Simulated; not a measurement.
# Distances in 71SiO₂–29B₂O₃ (mol %) glass

A 71SiO₂–29B₂O₃ (mol %) glass at 2.23 g/cm³. 100 atoms were melted at 4000 K with Guillot and Sator's pair potential (2007) with the boron terms of Wang and co-workers (2018) and cooled to 300 K at 100 K/ps. After that cell and atoms were relaxed with PBE, which took the density from 2.07 to 2.23 g/cm³. g(r) compares the number of pairs at each distance with that of a uniform spread of atoms; distances are smeared by 0.09 Å.

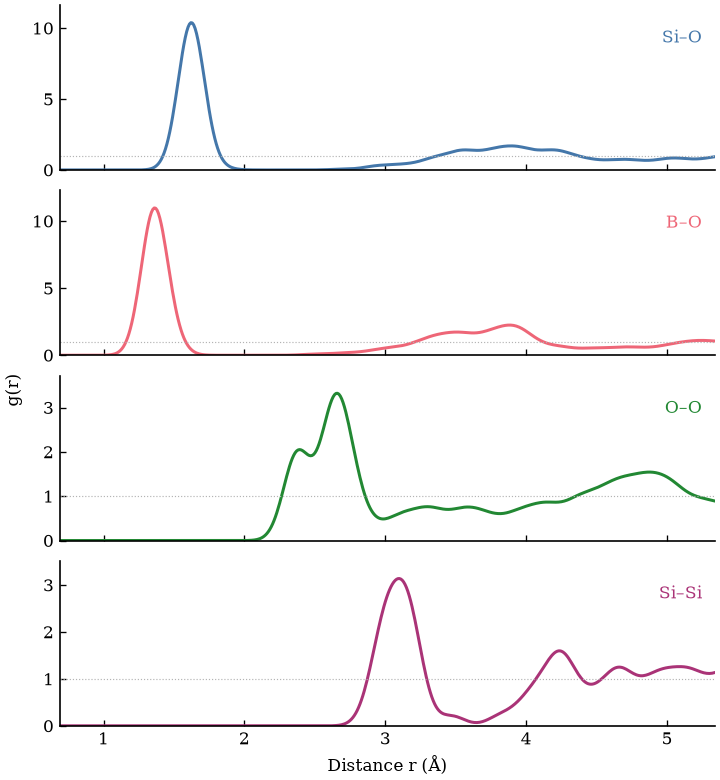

The Si–O bonds average 1.64 Å, with a spread of 0.03 Å, and no Si–O pair lies between 1.85 and 2.70 Å, so neighbours can be counted without a choice of cutoff: every Si atom has four. The B–O bonds average 1.38 Å, with a spread of 0.04 Å, and no B–O pair lies between 1.50 and 2.49 Å, so neighbours can be counted without a choice of cutoff: 3.06 for each B atom on average. The curves end at 5.3 Å, half the width of the periodic box.

Values given without a source come from calculations.

The run (cell relaxation, PBE, Si5B4O16, 100 atoms, k-mesh 1×1×1, cutoff 420 eV) took 4.7 min on 4 threads of Arm Neoverse V1, shared host.
